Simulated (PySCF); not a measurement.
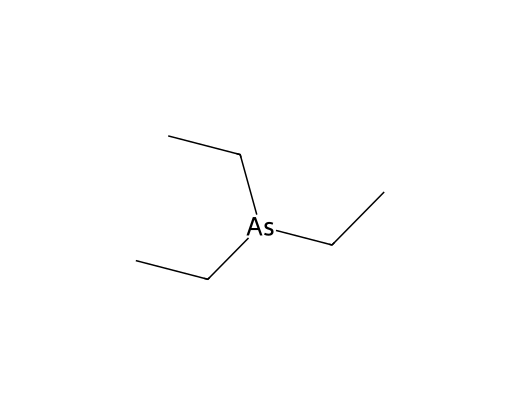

A structural formula.

Give its SMILES.

CC[As](CC)CC

What is the molecular formula?

C6H15As.

An optimisation with GFN2-xTB gave a structure of which point group?

C3. Other conformers may differ.

More results for the same structure follow; atom numbers are the same in all pictures, views and colours differ. The geometry was computed by an optimisation with GFN2-xTB. No frequency run is at hand to confirm it as a minimum.

### Electronic properties

No frequency run is at hand to confirm it as a minimum. Properties computed with PBE0/pcSseg-1, gas phase (PySCF 2.14.0).

Predict the main results.

- dipole moment: 1.08 D
- HOMO energy (Kohn–Sham orbital): −6.50 eV
- LUMO energy (Kohn–Sham orbital): 0.97 eV
- HOMO–LUMO gap: 7.48 eV

### Quadrupole coupling

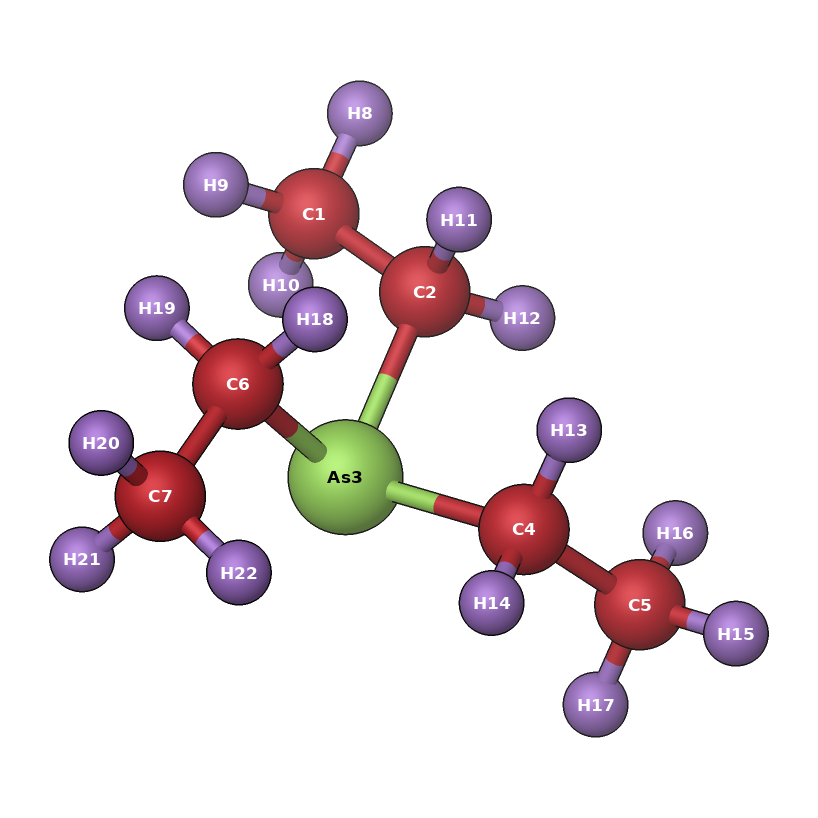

No frequency run is at hand to confirm it as a minimum. Electric field gradients from the ground-state density, PBE0/pcSseg-1 (PySCF 2.14.0), non-relativistic apart from any core potentials.

Give the largest field-gradient component, the quadrupole coupling constant and the asymmetry for 75As at As3 (Q = 314 mb), 2H at H8 (Q = 2.86 mb), 2H at H9 (Q = 2.86 mb).

```
atom  V_zz (a.u.)  e²qQ/h (MHz)     η
 As3       −2.640        −194.8  0.00
  H8        0.313         0.210  0.02
  H9        0.312         0.209  0.02
```

### NMR shielding

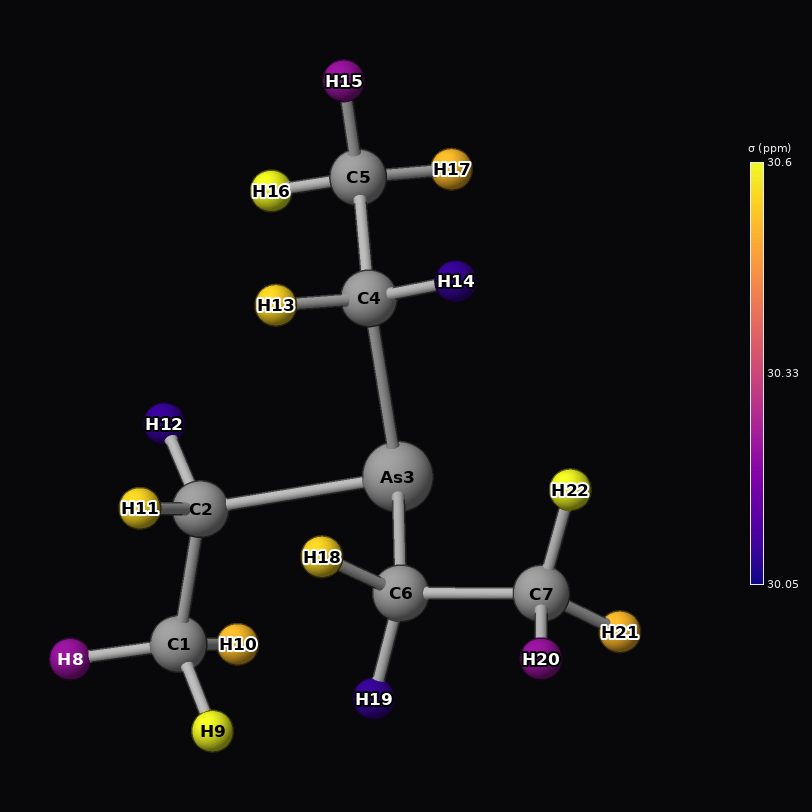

Atoms are coloured by their isotropic NMR shieldings (H only, the others grey). No frequency run is at hand to confirm it as a minimum. Properties computed with GIAO PBE0/pcSseg-1 NMR shielding, non-relativistic, gas phase (PySCF 2.14.0).

Give the isotropic NMR shieldings of the H atoms atom by atom.

```
atom  σ (ppm)
  H8    30.23
  H9    30.60
 H10    30.52
 H11    30.56
 H12    30.09
 H13    30.55
 H14    30.09
 H15    30.23
 H16    30.60
 H17    30.52
 H18    30.55
 H19    30.09
 H20    30.23
 H21    30.52
 H22    30.60
```

The geometry is semi-empirical. Around As such bond lengths and angles can be off by a tenth of an ångström or more and by several degrees, and values that hang on the shape move with them.

Cost: the PBE0/pcSseg-1 NMR shielding run behind this (22 atoms in its input) took 44 s of wall time on one thread (processor not recorded).
